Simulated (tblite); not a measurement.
# Run report: C3H13NSSi3, frequency calculation

The run: frequency calculation of C3H13NSSi3, SMILES C=C(S[SiH3])[Si@H](C)[SiH2]N. Method and program: GFN2-xTB harmonic vibrations, gas phase (tblite 0.8.0).

It belongs to a series of runs on one base structure; here: C replaced by Si.

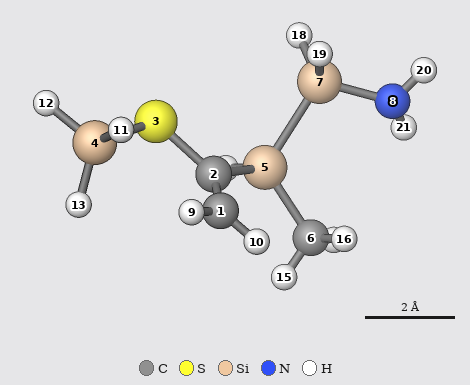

Figure 1. The structure as given in the input (ball-and-stick view, seen at a tilt; atoms are numbered from 1 in the order of the input).

Input
```
{"job": {"kind": "ir", "xc": "GFN2-xTB", "basis": "xTB"}, "charge": 0, "multiplicity": 1}
C      1.427666     1.285958    -0.713802
C      1.000717     0.127560    -0.233740
S      1.974743    -0.909054     0.826762
Si     3.972308    -0.123830     0.790537
Si    -0.727883    -0.611405    -0.495449
C     -1.511822     0.251013    -2.005701
Si    -1.938959    -0.401323     1.466874
N     -3.447185     0.325519     1.036708
H      2.404515     1.699312    -0.510463
H      0.786816     1.873506    -1.349461
H      4.016096     1.162779     1.478271
H      4.704124    -1.149051     1.513013
H      4.397576    -0.001533    -0.598454
H     -0.484721    -2.010544    -0.901880
H     -0.833960     0.290851    -2.853185
H     -1.813623     1.266804    -1.770271
H     -2.400476    -0.285212    -2.323431
H     -2.083613    -1.695585     2.164327
H     -1.399078     0.533466     2.461029
H     -4.091334     0.572176     1.770792
H     -3.960827    -0.029760     0.247054
```

The first line tells a small driver script what to run in tblite; the rest is the geometry in Å.

Command:
```bash
OMP_NUM_THREADS=1 python <driver script> task.json out
```

Log
```
mode    cm-1     km/mol
  1       7.4      2.54
  2      12.3      1.67
  3      27.7      0.97
  4      72.7      0.31
  5     113.3      0.73
  6     115.2      1.72
  7     142.7      0.29
  8     160.3      0.61
  9     181.7      1.48
 10     185.7      4.87
 11     208.6     13.83
 12     229.6      7.30
 13     333.9      8.01
 14     355.3     12.07
 15     430.8     12.20
 16     444.4     11.13
 17     501.5     53.73
 18     525.6    103.39
 19     526.8     81.66
 20     537.7     21.50
 21     584.6     67.23
 22     599.7     52.61
 23     607.2    193.66
 24     642.2     79.25
 25     660.8    130.70
 26     692.9    197.97
 27     730.9    110.47
 28     760.6    380.88
 29     768.9    204.26
 30     781.6     92.76
 31     790.7    134.49
 32     808.5    271.79
 33     817.9     94.34
 34     824.9     75.27
 35     840.1    150.39
 36     860.6     41.36
 37     882.4    152.31
 38    1069.4     13.35
 39    1366.0      6.76
 40    1399.6      3.87
 41    1491.1      0.42
 42    1497.1      0.40
 43    1533.2     41.56
 44    1639.0     40.47
 45    2113.1    196.30
 46    2132.2    411.76
 47    2211.2    246.04
 48    2290.7    284.05
 49    2309.8    170.61
 50    2366.1    197.84
 51    3035.5     24.17
 52    3042.2     34.65
 53    3045.4     16.13
 54    3059.3     45.43
 55    3105.6     27.93
 56    3473.1      0.08
 57    3506.7      4.31
```

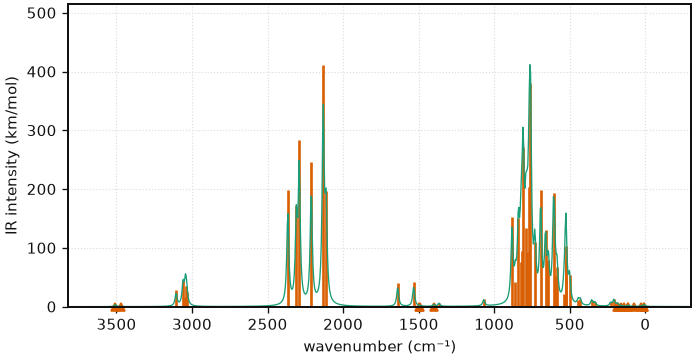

Figure 2. Harmonic infrared spectrum, unscaled: sticks (degenerate modes added up, dark ones marked on the axis) with a Lorentzian envelope of 16 cm⁻¹ full width, scaled to the tallest stick. 57 modes from 7 to 3507 cm⁻¹, none imaginary. The strongest line is at 2132 cm⁻¹ (412 km/mol).

Summary

- outcome: converged
- total energy: −663.8911 eV
- zero-point energy: 90.7130 kcal/mol
- hardware: 1 CPU thread, shared host
- wall time: 1.4 s
- peak memory: 0.18 GiB

Hardware: one thread of Arm Neoverse V1. The machine was shared with other jobs.
